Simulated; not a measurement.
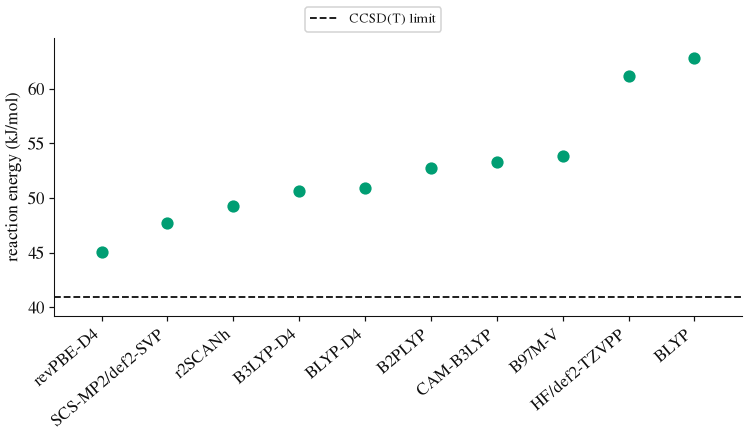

Electronic reaction energy of CH₆B₂ (BBC) + GaAlSi₂H₈ ([AlH2][SiH2][SiH2][GaH2]) → CH₁₀AlBSi₂ (CB[SiH2][SiH2][AlH2]) + GaBH₄ ([BH2][GaH2]) (SMILES in brackets) at several levels (functionals in def2-TZVPP unless a basis is named), isolated molecules at PBE0-D4 triple-zeta geometries, minima by their frequencies, no zero-point or thermal terms. The line is frozen-core CCSD(T) at the basis limit (MP2 extrapolated from triple and quadruple zeta, plus CCSD(T) less MP2 in a smaller set). B2PLYP holds a correlation term that converges slowly with the basis, so part of the distance to the limit is basis error. No dispersion term is added to r2SCANh, B2PLYP, CAM-B3LYP and BLYP. The distance of SCS-MP2/def2-SVP to the limit includes basis error.

What do zero-point energy and temperature add?

Zero-point change 1.0 kJ/mol; at 298.15 K and 1 bar the CCSD(T) limit plus thermal terms gives an enthalpy of reaction of 39.7 and a free energy of 52.4 kJ/mol (harmonic PBE0-D4 modes, ideal gas).

Which level comes closest to the line (CCSD(T) limit), and which misses most?

Closest revPBE-D4 (45.1 kJ/mol), against 41.0 kJ/mol; farthest BLYP (62.8 kJ/mol).

Note: no scalar relativity up to krypton; outer-core shells are correlated without core-valence functions, which makes the correlated values less sure; one conformer of each flexible molecule.
